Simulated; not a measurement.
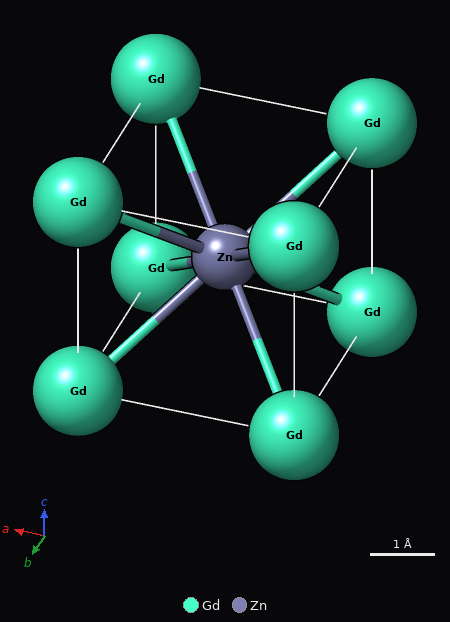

*The input geometry (ball-and-stick view of the cell of the calculation, seen at an oblique angle). An atom can appear more than once, as a periodic image.*

Near neighbours in the periodic cell (some may lie outside the picture): Gd has 8 Zn at 3.12 Å; Zn has 8 Gd at 3.12 Å.

# Run report: GdZn, density-of-states calculation (part 1 of 2)

- system: GdZn (Pm-3m, 2 atoms in the cell)
- method: DFT PBE, spin-orbit coupling, plane waves, PAW

Figures and captions count atoms from 1; the log counts them from 0 in places.

### Input file
```yaml
crystal:
  lattice:
    - [3.6061993753, 0.0, 0.0]
    - [0.0, 3.6061993753, 0.0]
    - [0.0, 0.0, 3.6061993753]
  atoms:
    - { symbol: Gd, position: [0.0, 0.0, 0.0], spin: 7.0, spin_axis: [0.0, 0.0, 1.0] }
    - { symbol: Zn, position: [0.5, 0.5, 0.5] }
basis:
  ecutwfc: 420
  ecutrho_ratio: 4
kpoints:
  mp_grid: { grid: [10, 10, 10] }
hamiltonian:
  xc: pbe
scf:
  occupations: { method: gaussian, width: 0.05 }
output:
  forces: true
  stress: true
  eigenvalues: true
  populations: true
  hubbard: { sites: [{ species: Gd, l: f }] }
  dos: { projected: true, de: 0.02 }
  write_density: true
  write_potential: true
  elf: true
  volumetric_format: npy
magnetization:
  noncollinear: true
  spin_orbit: true
```

Hardware: 2 threads of Arm Neoverse V2, 24 GiB of memory available, shared host.

Launch command:
```bash
dft run input.yaml --threads 2 --pin off --max-ram 2662MiB --backend cpu --events-out ev --progress --plain --runs-dir out
```

### Log
```
Warning: output.stress: scf.convergence.dr2_threshold = 1e-7 eV (the SCF's general default) is looser than the 2e-10 eV advised for a printed stress (1e-10 eV for each atom of the cell: 2). What an SCF threshold leaves in a stress goes as its square root, and in the free energy as the threshold itself, and one threshold admits the most on a small cell: of the crystals measured, under no hybrid functional and no lock of the moments, on runs that ended without the residual-converged pass, on stresses that held no estimate of that error, the worst erred by over 100 MPa in a component at 1e-7 eV an atom and by under 5 at 1e-10. Set scf.convergence.dr2_threshold to 2e-10 eV or tighter. The threshold is an SCF's pass mark: one that does not reach it within its budget of iterations ends unconverged, or closes short of it on a stop that the run arms, and scf.convergence.dr2_threshold's page says what that costs each kind of run
Gd: projections on atomic orbitals take those of the free atom [Kr 4d10] 4f7 5s2 5p6 5d1 6s2, of charge +0.00 (hamiltonian.pseudopotentials.projection_atoms); the dataset's partial waves leave at most 3.2e-4 of an orbital's norm unspanned inside its sphere
band count auto-derived: 44, from the close of a first SCF at 38 (N_el = 30.0; filled up to band 30; 38 by the electrons, moments and atoms)
Engine: dft, aarch64-unknown-linux-gnu
Pseudopotentials: kind: paw_fr
Pseudopotential: Gd, paw_fr, valence charge 18, recommended cutoff 420 eV (normal), Gd.paw#standard-fr
Pseudopotential: Zn, paw_fr, valence charge 12, recommended cutoff 420 eV (normal), Zn.paw#standard-fr
Functional definition: PBE
  parameter kappa = 0.804
  parameter beta = 0.06672455060314922
  exchange = pbe_x(kappa = kappa, mu = beta*pi^2/3)
  correlation = pbe_c(beta = beta)
Crystal: 2 atoms, lattice volume = 46.897 Å³
Basis set: ecut = 420 eV, 925 PW (Γ), exchange–correlation on 50×50×50 points (8 copies of the dense FFT grid, shifted against one another)
Bands: 38, of which v1, the nominal top of the filled ones, is band 30 counted from 1 (29 counted from 0)
Symmetry: 8 space group operations + 8 with time reversal
Magnetic group: BNS 123.345 (UNI 1005), of the structure as read, at distance tolerance 3.6e-5 Å
k-points: 126 of 1000 (time reversal used)
Projection manifold: j_resolved (fully-relativistic pseudo-atomic orbitals)
Non-local potential: Gd, projectors of the file, l = 0: 3, l = 1: 4, l = 2: 4, l = 3: 6
Non-local potential: Zn, projectors of the file, l = 0: 2, l = 1: 4, l = 2: 6, l = 3: 2
PAW form: soft (Blöchl's): semilocal exchange-correlation on the pseudo side does not see the compensation charge
PAW one-centre angular grid: Gd, 590 points (default); XC on 64 Gauss nodes
PAW one-centre angular grid: Zn, 590 points (default); XC on 64 Gauss nodes
Initial density: superposition of atomic densities (chi_scale 0.1, normalization cell)
Starting moments: Σ|m| = 7 μB on 1 of 2 sites
Initial wavefunctions: pseudopotential atomic-orbital guess
Functional: x = pbe(κ = 0.804, μ = 0.2195149727645171), c = pbe(β = 0.06672455060314922)
SCF iter   1: F=—  HF=-12659.918749 eV  |F-HF|=—  |Δ(HF+E_count)|=         —  Δρ=4.25e-1  dr2=1.67e0  dr2_m=1.94e1  ethr=3.10e-3  |M|=7.78e0 ∫|m|=7.79e0 μB  |m|>n=0.0e0 m-floor=0.0e0 τ_xc=0.0e0 mc-row=0.0e0  β_m=1.00  ⟨swp⟩=7.5  Hψ=24924  notcnv=0
preconditioner: auto → Kerker (q_TF=auto, 2.533 Å⁻¹)  [metal: Δε(μ)=0.048 eV  Ē_g=8.333 eV  σ=0.050 eV  W_gap=0.50  n_scr=18 (ndim 8)  ℏωp=28.7 eV  f_vac=0.000  D(μ)=0.85/eV (n_scr^D=6)]
spin=Noncollinear: Kerker preconditioning applied to the charge; magnetization (m_x, m_y, m_z) channels mix plain (no charge-response kernel on spin).
SCF iter   2: F=—  HF=-12656.127313 eV  |F-HF|=—  |Δ(HF+E_count)|=    3.79e0  Δρ=3.53e-2  dr2=6.27e-1  dr2_m=1.09e-1  ethr=3.10e-3  |M|=6.96e0 ∫|m|=6.98e0 μB  |m|>n=6.4e-5 m-floor=6.4e-5 τ_xc=1.4e-3 mc-row=6.4e-5  β_m=0.30  ⟨swp⟩=3.0  Hψ=11183  notcnv=0  defer=196
SCF iter   3: F=—  HF=-12659.500958 eV  |F-HF|=—  |Δ(HF+E_count)|=    3.37e0  Δρ=4.14e-2  dr2=7.30e-1  dr2_m=1.79e-1  ethr=2.09e-3  |M|=7.59e0 ∫|m|=7.60e0 μB  |m|>n=0.0e0 m-floor=0.0e0 τ_xc=1.9e-3 mc-row=0.0e0  β_m=1.00  ⟨swp⟩=4.0  Hψ=12264  notcnv=0  defer=161
SCF iter   4: F=—  HF=-12660.506749 eV  |F-HF|=—  |Δ(HF+E_count)|=    1.01e0  Δρ=2.98e-2  dr2=4.08e-1  dr2_m=1.08e-3  ethr=2.09e-3  |M|=7.56e0 ∫|m|=7.56e0 μB  |m|>n=0.0e0 m-floor=0.0e0 τ_xc=2.0e-3 mc-row=0.0e0  β_m=1.00  ⟨swp⟩=2.1  Hψ=6490  notcnv=0  defer=264
SCF iter   5: F=—  HF=-12661.289851 eV  |F-HF|=—  |Δ(HF+E_count)|=   7.83e-1  Δρ=8.32e-3  dr2=3.71e-2  dr2_m=1.04e-3  ethr=1.36e-3  |M|=7.49e0 ∫|m|=7.49e0 μB  |m|>n=0.0e0 m-floor=0.0e0 τ_xc=2.1e-3 mc-row=0.0e0  β_m=0.30  ⟨swp⟩=3.8  Hψ=11107  notcnv=0  defer=281
SCF iter   6: F=—  HF=-12661.731763 eV  |F-HF|=—  |Δ(HF+E_count)|=   4.42e-1  Δρ=4.23e-3  dr2=6.27e-3  dr2_m=1.83e-3  ethr=1.24e-4  |M|=7.47e0 ∫|m|=7.47e0 μB  |m|>n=0.0e0 m-floor=0.0e0 τ_xc=2.2e-3 mc-row=0.0e0  β_m=0.30  ⟨swp⟩=3.5  Hψ=10477  notcnv=0  defer=283
SCF iter   7: F=—  HF=-12661.952680 eV  |F-HF|=—  |Δ(HF+E_count)|=   2.21e-1  Δρ=5.12e-3  dr2=7.56e-3  dr2_m=2.83e-3  ethr=2.09e-5  |M|=7.45e0 ∫|m|=7.45e0 μB  |m|>n=0.0e0 m-floor=0.0e0 τ_xc=2.2e-3 mc-row=0.0e0  β_m=0.30  ⟨swp⟩=4.4  Hψ=10458  notcnv=0  defer=260
SCF iter   8: F=—  HF=-12662.061648 eV  |F-HF|=—  |Δ(HF+E_count)|=   1.09e-1  Δρ=2.50e-3  dr2=3.11e-4  dr2_m=6.76e-4  ethr=2.09e-5  |M|=7.48e0 ∫|m|=7.48e0 μB  |m|>n=0.0e0 m-floor=0.0e0 τ_xc=2.3e-3 mc-row=0.0e0  β_m=1.00  ⟨swp⟩=3.2  Hψ=10447  notcnv=0  defer=240
SCF iter   9: F=—  HF=-12662.114900 eV  |F-HF|=—  |Δ(HF+E_count)|=   5.33e-2  Δρ=1.73e-3  dr2=1.01e-3  dr2_m=2.67e-4  ethr=1.04e-6  |M|=7.49e0 ∫|m|=7.50e0 μB  |m|>n=0.0e0 m-floor=0.0e0 τ_xc=2.3e-3 mc-row=0.0e0  β_m=1.00  ⟨swp⟩=3.8  Hψ=10420  notcnv=0  defer=243
SCF iter  10: F=—  HF=-12662.139532 eV  |F-HF|=—  |Δ(HF+E_count)|=   2.46e-2  Δρ=1.26e-3  dr2=6.94e-4  dr2_m=1.14e-5  ethr=1.04e-6  |M|=7.50e0 ∫|m|=7.50e0 μB  |m|>n=0.0e0 m-floor=0.0e0 τ_xc=2.4e-3 mc-row=0.0e0  β_m=1.00  ⟨swp⟩=2.1  Hψ=8451  notcnv=0  defer=246
SCF iter  11: F=—  HF=-12662.153537 eV  |F-HF|=—  |Δ(HF+E_count)|=   1.40e-2  Δρ=3.33e-4  dr2=3.94e-5  dr2_m=2.95e-6  ethr=1.04e-6  |M|=7.50e0 ∫|m|=7.50e0 μB  |m|>n=0.0e0 m-floor=0.0e0 τ_xc=2.4e-3 mc-row=0.0e0  β_m=0.30  ⟨swp⟩=2.1  Hψ=8748  notcnv=0  defer=246
Mixer restart at iter 11: flushing history
spin-set hold released at iteration 11 (site moments contracting): the magnetisation degrees of freedom join the quasi-Newton model from the next iteration; the mixer history was flushed
SCF iter  12: F=—  HF=-12662.160900 eV  |F-HF|=—  |Δ(HF+E_count)|=   7.36e-3  Δρ=3.20e-4  dr2=3.97e-5  dr2_m=4.01e-6  ethr=1.31e-7  |M|=7.50e0 ∫|m|=7.50e0 μB  |m|>n=0.0e0 m-floor=0.0e0 τ_xc=2.4e-3 mc-row=0.0e0  β_m=0.65  ⟨swp⟩=2.2  Hψ=9206  notcnv=0  defer=248
SCF iter  13: F=—  HF=-12662.168440 eV  |F-HF|=—  |Δ(HF+E_count)|=   7.54e-3  Δρ=4.78e-4  dr2=1.04e-4  dr2_m=1.05e-5  ethr=1.31e-7  |M|=7.50e0 ∫|m|=7.51e0 μB  |m|>n=0.0e0 m-floor=0.0e0 τ_xc=2.5e-3 mc-row=0.0e0  β_m=0.75  ⟨swp⟩=3.3  Hψ=12773  notcnv=0  defer=250
SCF iter  14: F=—  HF=-12662.168450 eV  |F-HF|=—  |Δ(HF+E_count)|=   1.02e-5  Δρ=3.95e-4  dr2=5.81e-5  dr2_m=5.45e-6  ethr=1.31e-7  |M|=7.50e0 ∫|m|=7.51e0 μB  |m|>n=0.0e0 m-floor=0.0e0 τ_xc=2.5e-3 mc-row=0.0e0  β_m=0.57  ⟨swp⟩=2.7  Hψ=9483  notcnv=0  defer=272
SCF iter  15: F=—  HF=-12662.168423 eV  |F-HF|=—  |Δ(HF+E_count)|=   2.75e-5  Δρ=1.22e-4  dr2=7.36e-6  dr2_m=3.50e-7  ethr=1.31e-7  |M|=7.50e0 ∫|m|=7.51e0 μB  |m|>n=0.0e0 m-floor=0.0e0 τ_xc=2.5e-3 mc-row=0.0e0  β_m=0.59  ⟨swp⟩=2.3  Hψ=9120  notcnv=0  defer=276
SCF iter  16: F=—  HF=-12662.168425 eV  |F-HF|=—  |Δ(HF+E_count)|=   2.59e-6  Δρ=2.95e-5  dr2=2.22e-7  dr2_m=9.49e-8  ethr=2.45e-8  |M|=7.50e0 ∫|m|=7.51e0 μB  |m|>n=0.0e0 m-floor=0.0e0 τ_xc=2.6e-3 mc-row=0.0e0  β_m=0.79  ⟨swp⟩=2.5  Hψ=8960  notcnv=0  defer=261
SCF iter  17: F=—  HF=-12662.168426 eV  |F-HF|=—  |Δ(HF+E_count)|=   5.32e-7  Δρ=3.66e-5  dr2=3.18e-7  dr2_m=2.64e-8  ethr=3.33e-10  |M|=7.50e0 ∫|m|=7.51e0 μB  |m|>n=0.0e0 m-floor=0.0e0 τ_xc=2.6e-3 mc-row=0.0e0  β_m=0.79  ⟨swp⟩=15.4  Hψ=29837  notcnv=0
SCF iter  18: F=-12662.168425 eV  HF=-12662.168425 eV  |F-HF|=1.48e-8  |Δ(HF+E_count)|=   1.40e-7  Δρ=5.51e-6  dr2=1.68e-8  dr2_m=6.84e-10  ethr=3.33e-10  |M|=7.50e0 ∫|m|=7.51e0 μB  |m|>n=0.0e0 m-floor=0.0e0 τ_xc=2.6e-3 mc-row=0.0e0  ⟨swp⟩=4.9  Hψ=22861  notcnv=0
SCF 1, on 38 bands, converged in 18 iterations: F = -12662.168425 eV; the run's SCF on all bands comes behind
  greatest PAW one-centre occupation: 0.988 electrons in one spin orbital (limit 2), on the Gd atom at site 0 (counted from 0), in its partial waves of l = 0
The result of the SCF on 38 bands, without a stress, told ahead of the SCF on all bands, whose result is the run's:
SCF converged after 18 iterations
Magnetization: |M| = 7.5027 μB,  M = (+0.0000, -0.0000, +7.5027) μB
Absolute magnetization: 7.5092 μB (∫|m|, with the PAW one-centre terms)
  site 0: m = (-0.0000, +0.0000, +7.1135) μB, |m| = 7.1135 μB  (R = 1.29 Å)
  site 1: m = (+0.0000, -0.0000, +0.0438) μB, |m| = 0.0438 μB  (R = 1.29 Å)
Free energy (F): -12662.168425 eV
Harris-Foulkes:  -12662.168425 eV  (|F-HF|=1.48e-8)
Internal energy: -12662.166700 eV  (E = F + TS)
E sigma→0 (E₀):  -12662.167563 eV
Entropy (-TS):   -0.001726 eV (-0.863 meV/atom)
Fermi energy:    12.054391 eV
--- Per-component energies (eV) ---
  E_band       = 33.364741
  E_kinetic    = 534.243053
  E_local      = -3595.900475  (includes V_loc(G=0)·N_el)
  E_nonlocal   = 897.652998
  E_hartree    = 1498.123376
  E_xc         = -371.076087
  E_vxc        = -305.663263  (∫ρ·V_xc dr)
  E_paw        = -8282.464901  (= ΣΔE_a)
  E_vpaw       = -493.209135  (= ΣTr[D̂ρ^β])
  E_aug_tail   = -0.000355  (compensation charges beyond the density's cutoff)
  E_ewald      = -3342.744310
  E_smearing   = -0.001726  (= −TS)
  E_closure    = 0.000000  (closes the sum)
  Σ components = -12662.168425   (vs F -12662.168425, Δ=0.00e0)
--- Forces (eV/Å), atoms counted from 1 ---
  atom   1  Gd     0.00000000    -0.00000000     0.00000000
  atom   2  Zn     0.00000000    -0.00000000     0.00000000
  max |Σ_I F_I| component: 8.67e-18 eV/Å
--- Band table (eV; the first three rows and the last of 126) ---
  k-point 0: bands = ["-32.9976", "-29.8683", "-12.8413", "-12.0867", "-9.0233", "-7.9183", "-7.2680", "-6.7409", "4.8779", "4.8796", "4.9029", "4.9046", "4.9823", "5.2413", "5.2441", "5.2557", "5.2580", "5.3408", "5.3429", "5.4027", "7.2447", "7.3585", "7.4361", "7.5419", "7.6532", "7.7973", "7.9004", "11.5566", "11.5577", "12.4310", "12.5701", "12.6182", "12.6765", "12.6801", "12.7124", "12.8183", "12.9819", "12.9992"]
  k-point 1: bands = ["-32.9955", "-29.8657", "-12.8433", "-12.1057", "-9.0193", "-7.9372", "-7.3137", "-6.7359", "4.8815", "4.8920", "4.9076", "4.9133", "5.1365", "5.2432", "5.2493", "5.2599", "5.2604", "5.3394", "5.3419", "5.5613", "7.2469", "7.3587", "7.4411", "7.5331", "7.6584", "7.7970", "7.9026", "11.5690", "11.5936", "12.4352", "12.5505", "12.6223", "12.6261", "12.7040", "12.7350", "12.8261", "12.9842", "13.0045"]
```

The PBE single point with spin-orbit coupling behind this (2 atoms in its input) needed 2.2 min on 2 threads of Arm Neoverse V2. The machine was shared with other jobs. The program was a development build.
